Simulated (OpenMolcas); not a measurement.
**Single-point calculation of NiH4S4 (charge −2) (part 1 of 2)**

The run: single-point calculation of NiH4S4, charge −2, multiplicity 3. Method and program: CASPT2/ANO-R1, sfX2C (OpenMolcas 26.06).

The geometry comes from this level: GFN2-xTB.

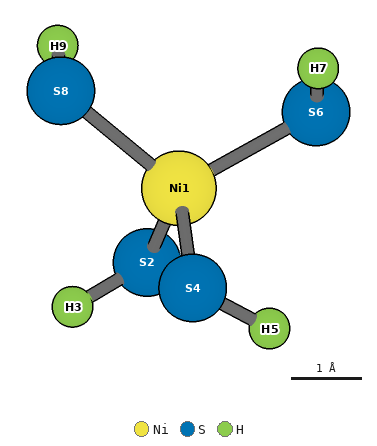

**Figure 1.** The structure as given in the input (ball-and-stick view, seen at a tilt; atoms are numbered from 1 in the order of the input). Sticks mark near contacts.

## Input file
```
&gateway
  coord
  9
  angstrom
  Ni       0.008450       0.000900      -0.001020
  S        1.664490      -0.031750      -1.578640
  H        2.638290       0.087970      -0.677640
  S        0.103480       1.815340       1.391980
  H       -0.163590       2.678110       0.413260
  S       -1.885210      -0.023700      -1.295070
  H       -2.693850      -0.120170      -0.240700
  S        0.138630      -1.745260       1.476640
  H        0.189320      -2.661430       0.511180
  basis = ANO-R1
  group = NoSym
  ricd

&seward

&rasscf
  fileorb = $CurrDir/step2.RasOrb
  spin = 3
  nactel = 8 0 0
  inactive = 45
  ras2 = 5
  orblisting = Nothing
  orbappear = Compact

&caspt2
  ipea = 0
  imaginary = 0.3
```

Run on 1 thread of Arm Neoverse V2, 24 GiB of memory available, shared host.

Run as:
```bash
export MOLCAS_MEM=1860
pymolcas step9.inp > step9.log
```

## What the program printed
```
--- Start Module: gateway ---

                                              &GATEWAY

                       available to each process: 1.9 GB of memory, 1 thread

++    Symmetry information:
      ---------------------

                    Character Table for C1

                             E
                    a        1  x, y, xy, Rz, z, xz, Ry, yz, Rx, I
--

++    Basis set information:
      ----------------------

      Basis set label: NI.ANO-R...5S4P2D1F.

      Electronic valence basis set:
      ------------------
      Associated Effective Charge  28.000000 au
      Associated Actual Charge     28.000000 au
      Nuclear Model: Finite nucleus - Gaussian distribution
        Gaussian exponent, Xi/bohr**(-2):  2.89964E+08

      Shell  nPrim  nBasis  Cartesian Spherical Contaminant
         s      20       5        X
         p      12       4        X
         d       9       2                 X
         f       5       1                 X

      Basis set label: S.ANO-R...4S3P1D.

      Electronic valence basis set:
      ------------------
      Associated Effective Charge  16.000000 au
      Associated Actual Charge     16.000000 au
      Nuclear Model: Finite nucleus - Gaussian distribution
        Gaussian exponent, Xi/bohr**(-2):  4.04080E+08

      Shell  nPrim  nBasis  Cartesian Spherical Contaminant
         s      17       4        X
         p      11       3        X
         d       7       1                 X

      Basis set label: H.ANO-R...2S1P.

      Electronic valence basis set:
      ------------------
      Associated Effective Charge   1.000000 au
      Associated Actual Charge      1.000000 au
      Nuclear Model: Finite nucleus - Gaussian distribution
        Gaussian exponent, Xi/bohr**(-2):  2.12482E+09

      Shell  nPrim  nBasis  Cartesian Spherical Contaminant
         s       7       2        X
         p       4       1        X

      Basis set label: S.ANO-R...4S3P1D.

      Electronic valence basis set:
      ------------------
      Associated Effective Charge  16.000000 au
      Associated Actual Charge     16.000000 au
      Nuclear Model: Finite nucleus - Gaussian distribution
        Gaussian exponent, Xi/bohr**(-2):  4.04080E+08

      Shell  nPrim  nBasis  Cartesian Spherical Contaminant
         s      17       4        X
         p      11       3        X
         d       7       1                 X

      Basis set label: H.ANO-R...2S1P.

      Electronic valence basis set:
      ------------------
      Associated Effective Charge   1.000000 au
      Associated Actual Charge      1.000000 au
      Nuclear Model: Finite nucleus - Gaussian distribution
        Gaussian exponent, Xi/bohr**(-2):  2.12482E+09

      Shell  nPrim  nBasis  Cartesian Spherical Contaminant
         s       7       2        X
         p       4       1        X

      Basis set label: S.ANO-R...4S3P1D.

      Electronic valence basis set:
      ------------------
      Associated Effective Charge  16.000000 au
      Associated Actual Charge     16.000000 au
      Nuclear Model: Finite nucleus - Gaussian distribution
        Gaussian exponent, Xi/bohr**(-2):  4.04080E+08

      Shell  nPrim  nBasis  Cartesian Spherical Contaminant
         s      17       4        X
         p      11       3        X
         d       7       1                 X

      Basis set label: H.ANO-R...2S1P.

      Electronic valence basis set:
      ------------------
      Associated Effective Charge   1.000000 au
      Associated Actual Charge      1.000000 au
      Nuclear Model: Finite nucleus - Gaussian distribution
        Gaussian exponent, Xi/bohr**(-2):  2.12482E+09

      Shell  nPrim  nBasis  Cartesian Spherical Contaminant
         s       7       2        X
         p       4       1        X

      Basis set label: S.ANO-R...4S3P1D.

      Electronic valence basis set:
      ------------------
      Associated Effective Charge  16.000000 au
      Associated Actual Charge     16.000000 au
      Nuclear Model: Finite nucleus - Gaussian distribution
        Gaussian exponent, Xi/bohr**(-2):  4.04080E+08

      Shell  nPrim  nBasis  Cartesian Spherical Contaminant
         s      17       4        X
         p      11       3        X
         d       7       1                 X

      Basis set label: H.ANO-R...2S1P.

      Electronic valence basis set:
      ------------------
      Associated Effective Charge   1.000000 au
      Associated Actual Charge      1.000000 au
      Nuclear Model: Finite nucleus - Gaussian distribution
        Gaussian exponent, Xi/bohr**(-2):  2.12482E+09

      Shell  nPrim  nBasis  Cartesian Spherical Contaminant
         s       7       2        X
         p       4       1        X
--

++    Molecular structure info:
      -------------------------

                    ************************************************
                    **** Cartesian Coordinates / bohr, angstrom ****
                    ************************************************

     Center  Label                x              y              z                     x              y              z
        1      NI1              0.015968       0.001701      -0.001928              0.008450       0.000900      -0.001020
        2      S2               3.145430      -0.059999      -2.983197              1.664490      -0.031750      -1.578640
        3      H3               4.985646       0.166239      -1.280554              2.638290       0.087970      -0.677640
        4      S4               0.195549       3.430495       2.630461              0.103480       1.815340       1.391980
        5      H5              -0.309140       5.060894       0.780948             -0.163590       2.678110       0.413260
        6      S6              -3.562531      -0.044787      -2.447328             -1.885210      -0.023700      -1.295070
        7      H7              -5.090639      -0.227088      -0.454857             -2.693850      -0.120170      -0.240700
        8      S8               0.261973      -3.298063       2.790445              0.138630      -1.745260       1.476640
        9      H9               0.357763      -5.029374       0.965990              0.189320      -2.661430       0.511180

                    ***************************************
                    *    InterNuclear Distances / bohr    *
                    ***************************************

               1 NI1           2 S2            3 H3            4 S4            5 H5            6 S6
    1 NI1      0.000000
    2 S2       4.322651        0.000000
    3 H3       5.134165        2.517254        0.000000
    4 S4       4.326471        7.238681        6.992598        0.000000
    5 H5       5.129720        7.233699        7.499480        2.516666        0.000000
    6 S6       4.334489        6.729348        8.630018        7.210040        6.861071        0.000000
    7 H7       5.131756        8.617033       10.117707        7.130280        7.235517        2.517596
    8 S8       4.329701        7.220411        7.133548        6.730788        8.616056        7.255681
    9 H9       5.134725        6.932666        7.311542        8.623582       10.113976        7.201774

               7 H7            8 S8            9 H9
    7 H7       0.000000
    8 S8       6.972326        0.000000
    9 H9       7.400394        2.516992        0.000000

                    *******************************************
                    *    InterNuclear Distances / angstrom    *
                    *******************************************

               1 NI1           2 S2            3 H3            4 S4            5 H5            6 S6
    1 NI1      0.000000
    2 S2       2.287448        0.000000
    3 H3       2.716883        1.332074        0.000000
    4 S4       2.289470        3.830545        3.700324        0.000000
    5 H5       2.714531        3.827908        3.968554        1.331762        0.000000
    6 S6       2.293713        3.561018        4.566809        3.815389        3.630722        0.000000
    7 H7       2.715609        4.559937        5.354060        3.773181        3.828871        1.332254
    8 S8       2.291179        3.820877        3.774911        3.561780        4.559421        3.839541
    9 H9       2.717179        3.668609        3.869102        4.563403        5.352086        3.811015

               7 H7            8 S8            9 H9
    7 H7       0.000000
    8 S8       3.689596        0.000000
    9 H9       3.916120        1.331935        0.000000
--

            Nuclear Potential Energy            705.25767092 au

--- Stop Module: gateway /rc=_RC_ALL_IS_WELL_ ---
--- Module gateway spent 2 seconds ---

--- Start Module: seward ---

                                              &SEWARD

                       available to each process: 1.9 GB of memory, 1 thread

               SEWARD will generate:
                  Multipole Moment integrals up to order  2
                  Kinetic Energy integrals
                  Nuclear Attraction integrals (finite nuclei - Gaussian type)
                  One-Electron Hamiltonian integrals
                  Velocity integrals
                  Relativistic X2C integrals
                  Orbital angular momentum around (  0.0114   0.0050  -0.0021 )
                  Velocity quadrupole around (  0.0114   0.0050  -0.0021 )
                  Atomic mean-field integrals
                  RI decomposed two-electron repulsion integrals stored Cholesky style
                   - acCD auxiliary basis
                   - CD Threshold:   1.00E-04

                   Integrals are discarded if absolute value <: 1.00E-14
                   Integral cutoff threshold is set to       <: 1.00E-16

            Nuclear Potential Energy            705.25767092 au

      Basis set specifications :
      Symmetry species         a
      Basis functions          126

--- Stop Module: seward /rc=_RC_ALL_IS_WELL_ ---
--- Module seward spent 7 seconds ---

--- Start Module: rasscf ---

                                              &RASSCF

                       available to each process: 1.9 GB of memory, 1 thread

      Header of the ONEINT file:
      --------------------------

      OrdInt status: non-squared

      Cartesian coordinates in angstrom:
      -----------------------------------------------------
      No.  Label        X            Y            Z
      -----------------------------------------------------
       1   NI1        0.00845000   0.00090000  -0.00102000
       2   S2         1.66449000  -0.03175000  -1.57864000
       3   H3         2.63829000   0.08797000  -0.67764000
       4   S4         0.10348000   1.81534000   1.39198000
       5   H5        -0.16359000   2.67811000   0.41326000
       6   S6        -1.88521000  -0.02370000  -1.29507000
       7   H7        -2.69385000  -0.12017000  -0.24070000
       8   S8         0.13863000  -1.74526000   1.47664000
       9   H9         0.18932000  -2.66143000   0.51118000
      -----------------------------------------------------
      Nuclear repulsion energy =  705.25767092

++    Wave function specifications:
      -----------------------------

      Number of closed shell electrons          90
      Number of electrons in active shells       8
      Max number of holes in RAS1 space          0
      Max nr of electrons in RAS3 space          0
      Number of inactive orbitals               45
      Number of active orbitals                  5
      Number of secondary orbitals              76
      Spin quantum number                      1.0
      State symmetry                             1
--

++    Orbital specifications:
      -----------------------

      Symmetry species                           1
                                                 a
      Frozen orbitals                            0
      Inactive orbitals                         45
      Active orbitals                            5
      RAS1 orbitals                              0
      RAS2 orbitals                              5
      RAS3 orbitals                              0
      Secondary orbitals                        76
      Deleted orbitals                           0
      Number of basis functions                126
--

++    CI expansion specifications:
      ----------------------------

      Number of CSFs                            10
      Number of determinants                    10
      Number of root(s) required                 1
      Root chosen for geometry opt.              1
      CI root used                               1

      highest root included in the CI            1
      max. size of the explicit Hamiltonian     10
--

++    Optimization specifications:
      ----------------------------

      RASSCF algorithm: LK RI/DF
      Maximum number of macro iterations       200
      Maximum number of SX iterations          100
      Threshold for RASSCF energy            1.000E-08
      Threshold for max MO rotation          1.000E-01
      Threshold for max BLB element          1.000E-04
      Level shift parameter                  5.000E-01
      Make Quasi-Newton update
--

      The MO-coefficients are taken from the file:
      step2.RasOrb
      Title: RASSCF average (pseudo-natural) orbitals

      Total molecular charge   -2.00

      ************************************************************************************************************************
      *                                            Wave function control section                                             *
      ************************************************************************************************************************

                                         RASSCF iterations: Energy and convergence statistics
                                         ----------------------------------------------------

          iter iter root      energy       change     param      element    value   shift minimum  type update hh:mm:ss
 Nr of preliminary CI iterations:   1
      Total energies have been shifted. Add                -3000.00 au
        1   1   13    1  -116.04489533    0.00E+00   7.47E-03   28 123 1  1.03E-01*  0.47   0.00    SX    NO    0:00:01
        2   1   10    1  -116.04716068   -2.27E-03*  4.41E-03   28 123 1  1.31E-02*  0.46   0.00    SX    NO    0:00:00
        3   1    9    1  -116.04738207   -2.21E-04*  2.48E-03   28 123 1  6.56E-03*  0.45   0.00    SX    NO    0:00:00
        4   1    9    1  -116.04743364   -5.16E-05*  1.90E-03   28 119 1  3.17E-03*  0.46   0.00    SX    NO    0:00:00
        5   1    8    1  -116.04744808   -1.44E-05*  1.11E-03   47 112 1  2.22E-03*  0.45   0.84    QN   YES    0:00:00
        6   1    7    1  -116.04745652   -8.44E-06*  6.37E-04   28 119 1 -3.91E-04*  0.45   1.37    QN   YES    0:00:00
        7   1    6    1  -116.04745776   -1.24E-06*  1.19E-04   28 123 1 -1.52E-04*  0.45   1.16    QN   YES    0:00:00
        8   1    6    1  -116.04745792   -1.58E-07* -1.13E-04   29 126 1  1.12E-04*  0.45   1.47    QN   YES    0:00:00
        9   1    5    1  -116.04745798   -6.75E-08*  3.93E-05   41  65 1 -2.07E-05   0.45   1.02    QN   YES    0:00:00
       10   1    5    1  -116.04745799   -4.34E-09   1.11E-04   29 126 1  1.22E-04*  0.45   1.86    QN   YES    0:00:00
       11   1    6    1  -116.04745799    3.38E-10   5.24E-05   47 112 1  3.14E-05   0.45   0.54    QN   YES    0:00:00
      Convergence after 11 iterations
       12   1    6    1  -116.04745799   -6.25E-09   5.24E-05   29 126 1  1.40E-04*  0.45   0.54    QN   YES    0:00:00

      ************************************************************************************************************************
                                                      Wave function printout:
                       occupation of active orbitals, and spin coupling of open shells (u,d: Spin up or down)
      ************************************************************************************************************************

      Note: transformation to natural orbitals
      has been made, which may change the order of the CSFs.

      printout of CI-coefficients larger than  0.05 for root  1
      energy=   -3116.047458
      conf/sym  11111     Coeff  Weight
             1  222uu   0.94672 0.89627
             6  2uu22   0.32207 0.10373

      Natural orbitals and occupation numbers for root  1
      sym 1:   2.000000   1.896271   1.896271   1.103729   1.103729

      ************************************************************************************************************************
      *                                                    Final results                                                     *
      ************************************************************************************************************************

++    Final optimization conditions:
      ------------------------------

      Average CI energy                           -3116.04745799
      RASSCF energy for state  1                  -3116.04745799
      Super-CI energy                                -0.00000001
      RASSCF energy change                           -0.00000001
      Max change in MO coefficients              -5.643E-05
      Max non-diagonal density matrix element     5.236E-05
      Maximum BLB matrix element                  1.403E-04
      (orbital pair  29, 126 in symmetry   1)
      Norm of electronic gradient            1.922E-04
--
```

Time and hardware: the OpenMolcas run behind this (9 atoms in its input) took 24 s of wall time on one thread of Arm Neoverse V2. The machine was shared, so the time is rough.
